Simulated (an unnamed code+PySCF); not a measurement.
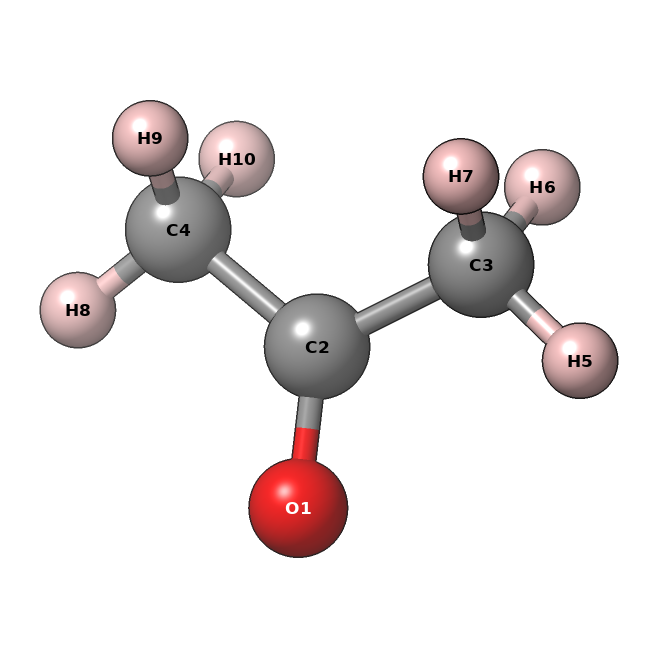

The picture comes from a calculation with the unnamed code+PySCF.

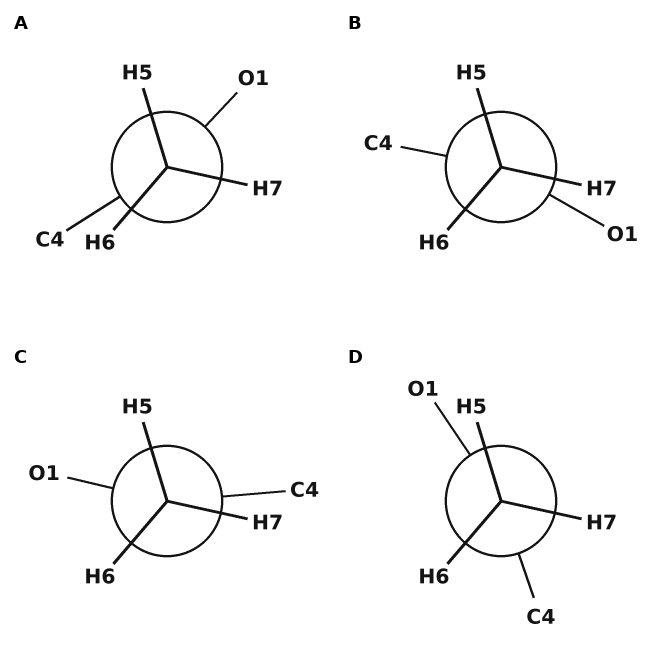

Distant atoms are faded towards the background colour. Bonds that would overlap in a projection are set slightly apart. Geometry: a fixed input geometry, not necessarily a minimum.

Which Newman projection shows the view along C3–C2, with C3 in front?

Answer. D. The torsion angle H5–C3–C2–O1 is 0°, synperiplanar (eclipsed).
